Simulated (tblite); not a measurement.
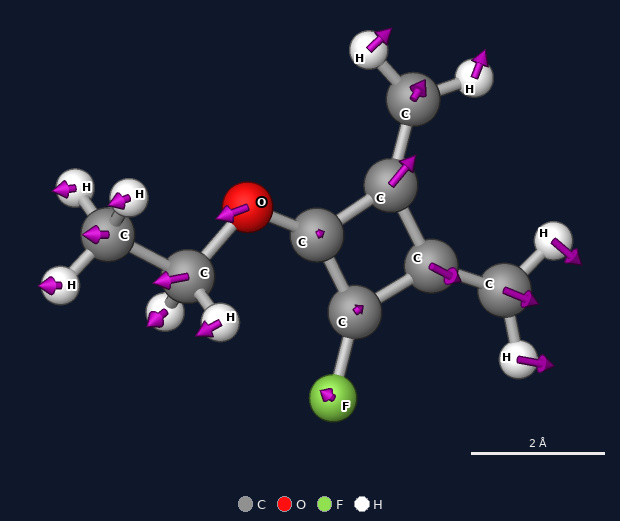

A relaxation of C₈H₉FO. The starting structure is drawn; purple arrows show the displacements, 10 times their true length. The two geometries are superimposed by the best rigid fit.

A ball-and-stick model, seen at a tilt.

Theory: GFN2-xTB geometry optimisation, gas phase (tblite 0.8.0). 

### What did the optimiser do to the structure, and how much energy did it gain?

The energy falls by 0.257 eV in 24 geometry steps. The largest moves after the best rigid fit, 0.066 Å, are those of C and H atoms. By element the largest moves are C 0.066 Å, H 0.065 Å, O 0.056 Å, F 0.028 Å. Among the contacts that change: C–C 1.424 → 1.498 Å, C–O 1.278 → 1.329 Å, C–C 1.434 → 1.480 Å, C–C 1.440 → 1.464 Å. Bond angles that change, for instance: C–C–C 91.8° → 94.2°, C–O–C 113.5° → 115.8°, H–C–H 110.3° → 108.3°.

Run time: the GFN2-xTB geometry optimisation behind this (19 atoms in its input) took 0.3 s of wall time on one thread of Arm Neoverse N1, with a peak memory of 0.18 GiB. The host was shared with other jobs, which can slow a run.
